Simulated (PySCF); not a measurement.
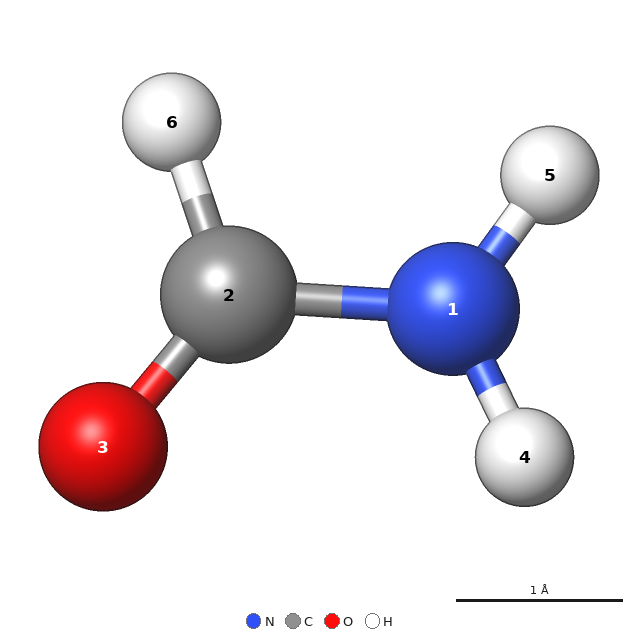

Orthographic view with a scale bar. The computed structure is the end point of a PBE0-D3(BJ)/def2-SVP optimisation. No frequency run is at hand to confirm it as a minimum.

Write Cartesian coordinates in Å in the frame of the picture: x to the right, y up, z towards the viewer, origin at the mean of the atomic positions.

```xyz
6
CH3NO
N    0.69  -0.05   0.02
C   -0.66   0.04  -0.01
O   -1.42  -0.88   0.17
H    1.12  -0.94   0.21
H    1.28   0.76  -0.15
H   -1.01   1.08  -0.23
```

Run time: the PBE0-D3(BJ)/def2-SVP geometry optimisation behind this (6 atoms in its input) needed 4.7 s of wall time on one thread of Arm Neoverse V2, with a peak memory of 0.26 GiB. The host was shared, so the time is rough.
